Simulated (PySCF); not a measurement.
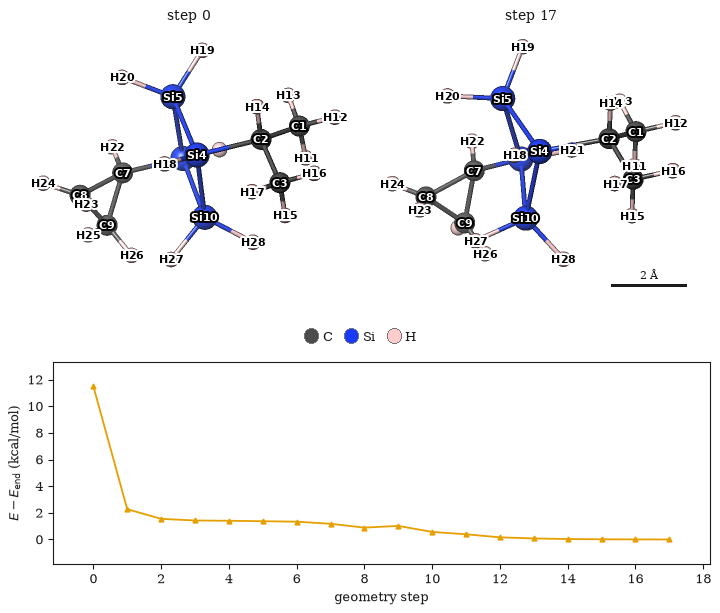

First and last geometry of a relaxation of C6H18Si4, with the history of the run. Style: ball-and-stick. Shown from a free direction.

The start comes from GFN2-xTB. Its atoms were then displaced at random by about 0.01 Å.

Theory: PBE0-D3(BJ)/def2-SVP geometry optimisation, gas phase in PySCF. 

> What do the curves and the structures tell?

It converged. After 17 geometry steps the energy has fallen by 11.5 kcal/mol. The largest move after the best rigid fit is that of an H atom, 1.30 Å. By element the largest moves are H 1.30 Å, Si 0.79 Å, C 0.51 Å. Near-neighbour distances that change, for instance: C–H 1.034 → 1.102 Å, C–Si 1.959 → 1.908 Å, H–Si 1.461 → 1.498 Å, C–H 1.068 → 1.103 Å. Bond angles that change, for instance: Si–Si–H 118.5° → 109.9°, C–Si–H 102.2° → 109.9°, C–Si–H 103.9° → 111.2°. Among other motions, torsion angles change about Si–Si by about 30°, Si–Si by about 25°, Si–Si by about 20°.

| step | E − E(0), kcal/mol |
| --- | --- |
| 0 | 0.00 |
| 1 | -9.23 |
| 2 | -9.95 |
| 3 | -10.08 |
| 4 | -10.10 |
| 5 | -10.13 |
| 6 | -10.17 |
| 7 | -10.32 |
| 8 | -10.61 |
| 9 | -10.48 |
| 10 | -10.93 |
| 11 | -11.11 |
| 12 | -11.34 |
| 13 | -11.42 |
| 14 | -11.47 |
| 15 | -11.49 |
| 16 | -11.50 |
| 17 | -11.50 |

Timing: the PBE0-D3(BJ)/def2-SVP geometry optimisation behind this (28 atoms in its input) needed 12 min of wall time on one thread of Arm Neoverse V2, with a peak memory of 1.1 GiB. The host was shared with other jobs.
